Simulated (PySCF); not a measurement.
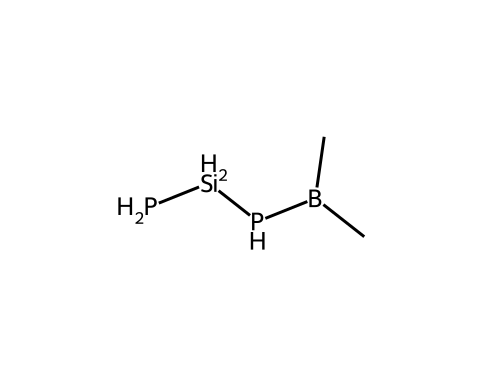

**Transcribe the drawing into SMILES.**

CB(C)P[SiH2]P

**Give the formula, hydrogens included.**

C2H11BP2Si.

**An optimisation with GFN2-xTB gave a structure of which point group?**

C1. Other conformers may differ.

More results for the same structure follow; atom numbers are the same in all pictures, views and colours differ. The computed structure is the end point of a GFN2-xTB optimisation. No frequency run is at hand to confirm it as a minimum.

Shape

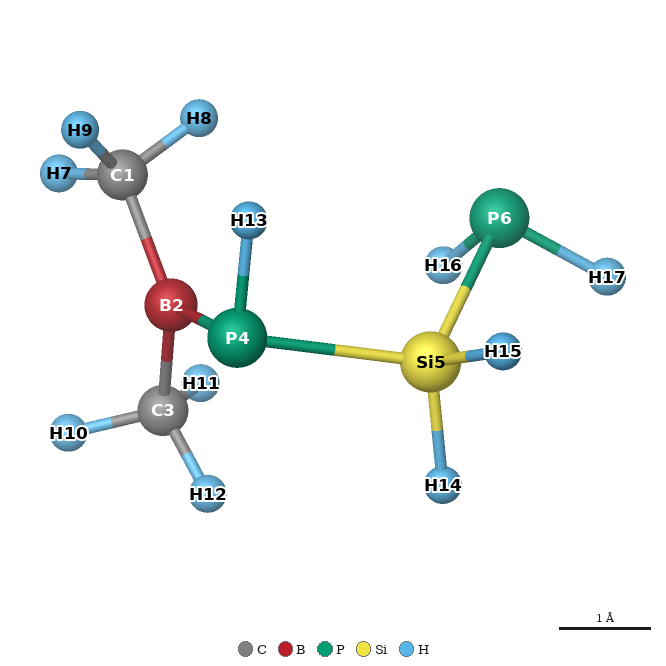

No frequency run is at hand to confirm it as a minimum.

Which atoms are bonded, and how long are the bonds?

| bond | length (Å) | order |
| --- | --- | --- |
| C1–B2 | 1.577 | single |
| C1–H7 | 1.088 | single |
| C1–H8 | 1.093 | single |
| C1–H9 | 1.089 | single |
| B2–C3 | 1.579 | single |
| B2–P4 | 1.881 | single |
| C3–H10 | 1.091 | single |
| C3–H11 | 1.090 | single |
| C3–H12 | 1.089 | single |
| P4–Si5 | 2.237 | single |
| P4–H13 | 1.385 | single |
| Si5–P6 | 2.256 | single |
| Si5–H14 | 1.469 | single |
| Si5–H15 | 1.466 | single |
| P6–H16 | 1.385 | single |
| P6–H17 | 1.384 | single |

Quadrupole coupling

No frequency run is at hand to confirm it as a minimum. Electric field gradients from the ground-state density, B3LYP/pcJ-1 (PySCF 2.14.0), non-relativistic apart from any core potentials.

Give the largest field-gradient component, the quadrupole coupling constant and the asymmetry for 11B at B2 (Q = 40.59 mb), 2H at H7 (Q = 2.86 mb), 2H at H8 (Q = 2.86 mb), 2H at H9 (Q = 2.86 mb), 2H at H10 (Q = 2.86 mb).

```tsv
atom	V_zz (a.u.)	e²qQ/h (MHz)	η
B2	0.519	4.95	0.20
H7	0.308	0.207	0.01
H8	0.302	0.203	0.01
H9	0.306	0.206	0.02
H10	0.307	0.206	0.01
```

Dipole moment

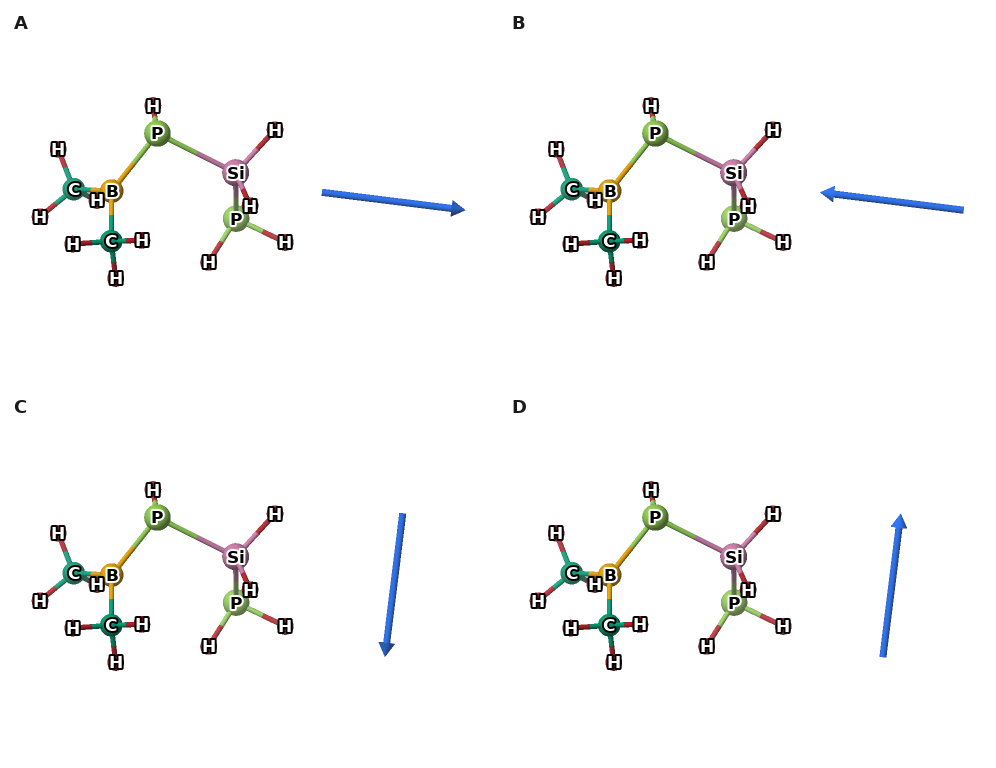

The same molecule four times, each with an arrow. No frequency run is at hand to confirm it as a minimum. Properties computed with B3LYP/pcJ-1, gas phase (PySCF 2.14.0).

**Which arrow points along the dipole moment, from the negative to the positive end?**

C. The dipole moment is 1.04 D.

Spin–spin coupling

No frequency run is at hand to confirm it as a minimum. Properties computed with B3LYP/pcJ-1 indirect spin-spin coupling, non-relativistic, gas phase (PySCF 2.14.0). Isotopes: 11B, 13C, 1H, 31P, 29Si.

Give the spin–spin coupling constants of these pairs, with the number of bonds between them: B2/C3, B2/P4, P4/H13, Si5/H15, P6/H17, P6/H16, C1/P4, B2/H13, Si5/H17, P6/H15, B2/H14, P4/H17.

```csv
pair,bonds apart,J (Hz)
"B2, C3",1,50.8
"B2, P4",1,34.0
"P4, H13",1,218.7
"Si5, H15",1,−222.2
"P6, H17",1,190.5
"P6, H16",1,193.5
"C1, P4",2,−3.2
"B2, H13",2,−3.8
"Si5, H17",2,5.0
"P6, H15",2,41.8
"B2, H14",3,−0.6
"P4, H17",3,−1.5
```

The geometry is semi-empirical. Around B, P, Si such bond lengths and angles can be off by a tenth of an ångström or more and by several degrees, and values that hang on the shape move with them.

The B3LYP/pcJ-1 indirect spin-spin coupling run behind this (17 atoms in its input) needed 2 min of wall time on one thread (processor not recorded).
